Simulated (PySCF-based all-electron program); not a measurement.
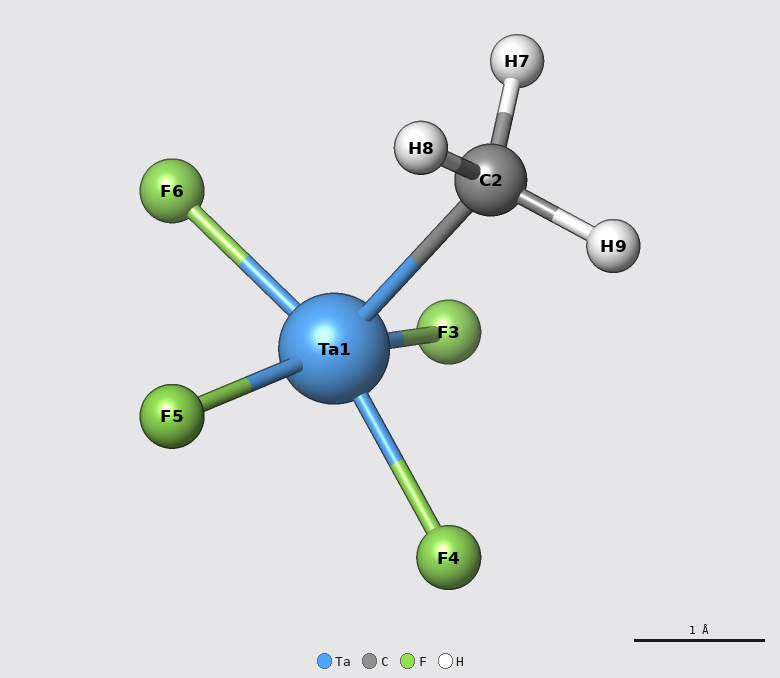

Figure drawn from computed geometries-based all-electron program.

The view is orthographic, and the bar gives the scale. Charge 0, singlet. Geometry: a fixed input geometry, not necessarily a minimum.

Give an XYZ file in the frame of the picture: x to the right, y up, z towards the viewer, origin at the mean of the atomic positions.

```xyz
9
CH3F4Ta
Ta  -0.52  -0.56  -0.51
C    0.68   0.74   0.67
F    0.36  -0.44  -2.14
F    0.36  -2.17  -0.22
F   -1.77  -1.09   0.76
F   -1.77   0.65  -1.16
H    0.89   1.65   0.09
H    0.15   0.99   1.59
H    1.63   0.23   0.91
```
